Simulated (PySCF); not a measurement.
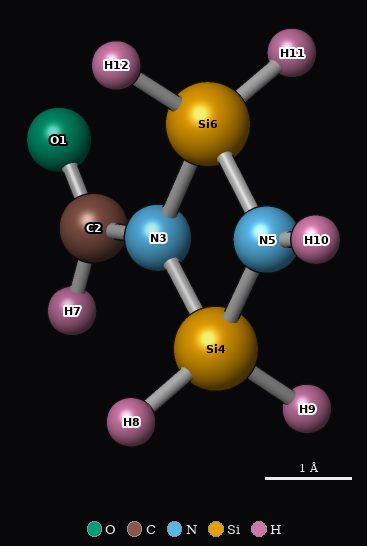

*The input geometry (ball-and-stick view, seen at a tilt; atoms are numbered from 1 in the order of the input).*

Bond lengths as drawn: C–H 1.11 Å, C–N 1.35 Å, C–O 1.22 Å, H–N 1.00 Å, H–Si 1.45 to 1.49 Å and N–Si 1.71 to 1.77 Å.

**CH6N2OSi2: geometry relaxation**

- system: CH6N2OSi2
- method: PBE0-D3(BJ)/def2-SVP geometry optimisation, gas phase (PySCF 2.14.0)

Input file:
```
{"job": {"xc": "PBE0", "basis": "def2-SVP", "d3": "d3bj", "grid": 1, "shake": 0.01, "kind": "geom"}, "charge": 0, "multiplicity": 1}
O      2.590650    -0.090380     1.070690
C      1.655470    -0.756650     0.661440
N      0.486910    -0.285300     0.188810
Si    -0.944130    -0.987570    -0.439150
N     -1.437690     0.672000    -0.586610
Si     0.021600     1.419470     0.047100
H      1.731680    -1.862200     0.650760
H     -0.745760    -1.682280    -1.702300
H     -1.699200    -1.747040     0.596190
H     -2.284020     1.095660    -0.904150
H     -0.146760     2.062750     1.348410
H      0.810960     2.133260    -0.940210
```

The first line tells a small driver script what to run in PySCF; the rest is the geometry in Å.

Launch command:
```bash
OMP_NUM_THREADS=1 python <driver script> task.json out
```

The program's output:
```
step   0  E = -804.66639347  max force = 0.041361
step   1  E = -804.67470708  max force = 0.013909
step   2  E = -804.67335728  max force = 0.023409
step   3  E = -804.67493453  max force = 0.009124
step   4  E = -804.67533779  max force = 0.005299
step   5  E = -804.67549988  max force = 0.001237
step   6  E = -804.67551736  max force = 0.001449
step   7  E = -804.67553071  max force = 0.000391
optimisation converged
```

Trajectory as extended XYZ (Å, eV, eV/Å), 8 frames, from step=0 to step=7:
```
12
Properties=species:S:1:pos:R:3:forces:R:3 step=0 energy=-21896.08785
O     2.5907   -0.0904    1.0707   -0.7162  -0.0022  -0.2700
C     1.6555   -0.7567    0.6614    1.1549  -0.0517   0.4090
N     0.4869   -0.2853    0.1888    2.1269   0.1469   0.8534
Si   -0.9441   -0.9876   -0.4391   -1.1290   0.7542   0.2629
N    -1.4377    0.6720   -0.5866   -0.3318   0.5062  -0.1680
Si    0.0216    1.4195    0.0471   -0.9553  -1.3024  -0.2346
H     1.7317   -1.8622    0.6508   -0.0260  -0.3671  -0.0009
H    -0.7458   -1.6823   -1.7023   -0.0465  -0.6099  -0.5021
H    -1.6992   -1.7470    0.5962   -0.0582  -0.3316  -0.1909
H    -2.2840    1.0957   -0.9042   -0.5453   0.1865  -0.2257
H    -0.1468    2.0627    1.3484    0.1027   0.4792   0.3517
H     0.8110    2.1333   -0.9402    0.4239   0.5920  -0.2847
12
Properties=species:S:1:pos:R:3:forces:R:3 step=1 energy=-21896.31407
O     2.5569    0.0684    1.1291    0.3797   0.0318   0.1106
C     1.7404   -0.7190    0.7176   -0.1889   0.0295   0.0189
N     0.5429   -0.3226    0.2139   -0.7152  -0.0478  -0.3194
Si   -0.9707   -0.9854   -0.4650    0.2017  -0.3108  -0.0273
N    -1.4948    0.6656   -0.6106    0.2662  -0.0891   0.1497
Si   -0.0230    1.3616    0.0481    0.1792   0.2003   0.0250
H     1.9042   -1.8241    0.7331    0.0097   0.0388  -0.0195
H    -0.7946   -1.7698   -1.7286    0.0457   0.1498  -0.0165
H    -1.7275   -1.8923    0.4514   -0.0197   0.1439   0.1040
H    -2.3536    1.0833   -0.9366   -0.0077  -0.0081  -0.0135
H    -0.1534    2.1143    1.3274   -0.0889  -0.0666   0.0310
H     0.7921    2.1955   -0.8840   -0.0619  -0.0718  -0.0430
12
Properties=species:S:1:pos:R:3:forces:R:3 step=2 energy=-21896.27734
O     2.6524   -0.0353    1.1390   -0.7121   0.5586  -0.2105
C     1.7305   -0.6981    0.7208    0.3836  -1.2037  -0.0808
N     0.5324   -0.2940    0.2151    0.4726   0.6673   0.3085
Si   -0.9564   -0.9912   -0.4565    0.0945  -0.1322  -0.0278
N    -1.4859    0.6551   -0.6077   -0.1308   0.0787  -0.0207
Si   -0.0346    1.3845    0.0449   -0.0581   0.1170  -0.0300
H     1.8272   -1.8097    0.7002   -0.0234  -0.1692   0.0450
H    -0.7592   -1.7599   -1.7228    0.0288   0.0613  -0.0086
H    -1.7094   -1.8843    0.4751    0.0011   0.0865   0.0550
H    -2.3493    1.0590   -0.9394   -0.0213  -0.0058  -0.0231
H    -0.1939    2.1316    1.3242   -0.0227  -0.0331   0.0172
H     0.7650    2.2178   -0.8971   -0.0123  -0.0254  -0.0243
12
Properties=species:S:1:pos:R:3:forces:R:3 step=3 energy=-21896.32026
O     2.6026    0.0188    1.1424   -0.2776   0.1883  -0.1489
C     1.7355   -0.7093    0.7169    0.1259  -0.4692   0.0845
N     0.5370   -0.3079    0.2124   -0.0265   0.2987   0.0114
Si   -0.9630   -0.9868   -0.4615    0.1217  -0.2762  -0.0386
N    -1.4913    0.6608   -0.6095    0.0577   0.0018   0.0622
Si   -0.0297    1.3727    0.0453    0.0834   0.1927   0.0088
H     1.8653   -1.8181    0.7161    0.0077  -0.0583  -0.0119
H    -0.7780   -1.7671   -1.7244    0.0401   0.1159  -0.0232
H    -1.7149   -1.8900    0.4618   -0.0154   0.1231   0.0874
H    -2.3531    1.0713   -0.9373   -0.0121  -0.0083  -0.0170
H    -0.1699    2.1244    1.3242   -0.0662  -0.0567   0.0270
H     0.7785    2.2067   -0.8905   -0.0386  -0.0518  -0.0416
12
Properties=species:S:1:pos:R:3:forces:R:3 step=4 energy=-21896.33124
O     2.5836    0.0262    1.1122   -0.0776  -0.1409   0.0162
C     1.7225   -0.7268    0.7149    0.0910   0.2496  -0.1147
N     0.5301   -0.2991    0.2129    0.2537  -0.2244   0.1665
Si   -0.9537   -0.9925   -0.4561    0.0156  -0.0813  -0.0403
N    -1.4768    0.6555   -0.6039   -0.2725   0.1177  -0.0831
Si   -0.0261    1.3825    0.0478    0.0435   0.0388   0.0350
H     1.8554   -1.8357    0.7128   -0.0165   0.0049   0.0451
H    -0.7557   -1.7541   -1.7248    0.0043   0.0181  -0.0282
H    -1.7087   -1.8785    0.4798   -0.0185   0.0520   0.0358
H    -2.3399    1.0610   -0.9350   -0.0069   0.0010  -0.0165
H    -0.1862    2.1243    1.3302   -0.0134  -0.0249   0.0092
H     0.7743    2.2126   -0.8948   -0.0027  -0.0105  -0.0251
12
Properties=species:S:1:pos:R:3:forces:R:3 step=5 energy=-21896.33565
O     2.5847    0.0314    1.1188    0.0342  -0.0251  -0.0238
C     1.7332   -0.7239    0.7104   -0.0389   0.0636   0.0620
N     0.5375   -0.3067    0.2110    0.0029  -0.0395  -0.0025
Si   -0.9546   -0.9909   -0.4582    0.0052  -0.0591  -0.0493
N    -1.4859    0.6577   -0.6064    0.0010   0.0146   0.0219
Si   -0.0261    1.3764    0.0465   -0.0128   0.0290   0.0107
H     1.8662   -1.8329    0.7254    0.0074   0.0060  -0.0237
H    -0.7604   -1.7478   -1.7310    0.0014   0.0081  -0.0075
H    -1.7119   -1.8707    0.4817   -0.0070   0.0334   0.0233
H    -2.3495    1.0638   -0.9362    0.0118  -0.0063  -0.0052
H    -0.1860    2.1125    1.3321   -0.0035  -0.0156   0.0057
H     0.7718    2.2068   -0.8984   -0.0018  -0.0092  -0.0114
12
Properties=species:S:1:pos:R:3:forces:R:3 step=6 energy=-21896.33612
O     2.5910    0.0336    1.1108    0.0046   0.0185   0.0299
C     1.7339   -0.7210    0.7143    0.0175  -0.0202  -0.0745
N     0.5376   -0.3082    0.2138   -0.0511   0.0206   0.0171
Si   -0.9547   -0.9920   -0.4579    0.0059  -0.0355  -0.0317
N    -1.4870    0.6568   -0.6077    0.0436  -0.0086   0.0323
Si   -0.0280    1.3750    0.0480   -0.0156   0.0207  -0.0011
H     1.8708   -1.8296    0.7227   -0.0077  -0.0022   0.0185
H    -0.7595   -1.7484   -1.7311    0.0007   0.0035   0.0031
H    -1.7155   -1.8656    0.4847   -0.0026   0.0182   0.0129
H    -2.3498    1.0625   -0.9397    0.0060  -0.0032  -0.0077
H    -0.1909    2.1079    1.3348    0.0017  -0.0073   0.0042
H     0.7709    2.2045   -0.8970   -0.0031  -0.0044  -0.0030
12
Properties=species:S:1:pos:R:3:forces:R:3 step=7 energy=-21896.33649
O     2.5908    0.0347    1.1114   -0.0024   0.0127   0.0012
C     1.7348   -0.7194    0.7110    0.0004  -0.0189  -0.0160
N     0.5374   -0.3071    0.2124    0.0036   0.0062   0.0187
Si   -0.9535   -0.9937   -0.4581    0.0069  -0.0078  -0.0201
N    -1.4857    0.6551   -0.6069   -0.0013   0.0016   0.0094
Si   -0.0290    1.3758    0.0482   -0.0095   0.0049   0.0016
H     1.8702   -1.8282    0.7221    0.0020  -0.0020   0.0014
H    -0.7585   -1.7494   -1.7315   -0.0019  -0.0037   0.0047
H    -1.7144   -1.8633    0.4879   -0.0008   0.0063   0.0054
H    -2.3486    1.0596   -0.9396   -0.0009   0.0002  -0.0090
H    -0.1927    2.1058    1.3365    0.0044  -0.0009   0.0015
H     0.7682    2.2057   -0.8978   -0.0008   0.0014   0.0012
```

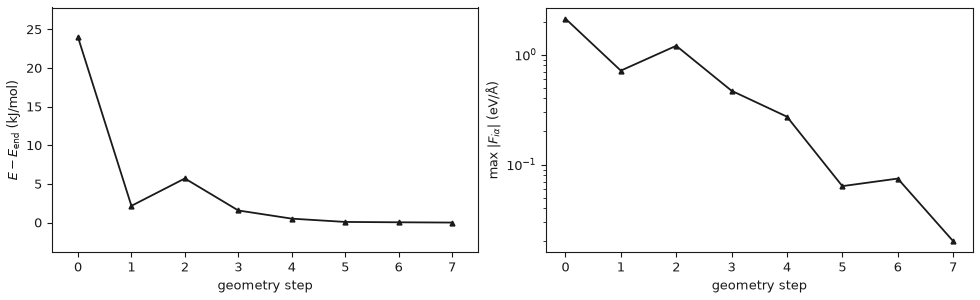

*Progress of the relaxation, step by step (steps are counted from 0).*

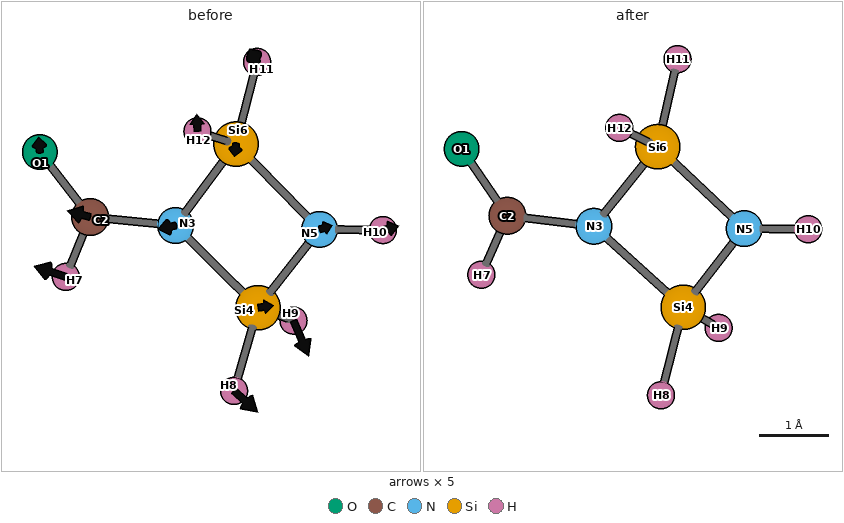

*Before (left) and after (right) the relaxation, at one scale (ball-and-stick view, seen at a tilt). The black arrows give the displacements, magnified 5 times.*

The atom that moves furthest after the best rigid fit is H9 (0.12 Å). By element the largest moves are H 0.12 Å, C 0.07 Å, N 0.06 Å, O 0.05 Å, Si 0.05 Å. Distances before and after: N3–Si4 1.713 → 1.773 Å, Si4–H8 1.455 → 1.494 Å, Si6–H12 1.452 → 1.490 Å, C2–N3 1.346 → 1.361 Å. Among the angles that change: H11–Si6–H12 116.9° → 109.6°, H8–Si4–H9 115.4° → 108.2°, Si4–N3–Si6 98.4° → 93.6°. After 7 geometry steps the energy has fallen by 24.0 kJ/mol. The largest force component goes from 2.1 to 0.02 eV/Å. (Atoms are counted from 1 in the order of the input.)

Summary:

- outcome: converged
- total energy: −804.675531 hartree
- dipole moment: 4.08 D
- point group: Cs
- hardware: 1 CPU thread, shared host
- wall time: 52 s
- peak memory: 0.51 GiB

Hardware: one thread of Arm Neoverse V2. The machine was shared with other jobs.
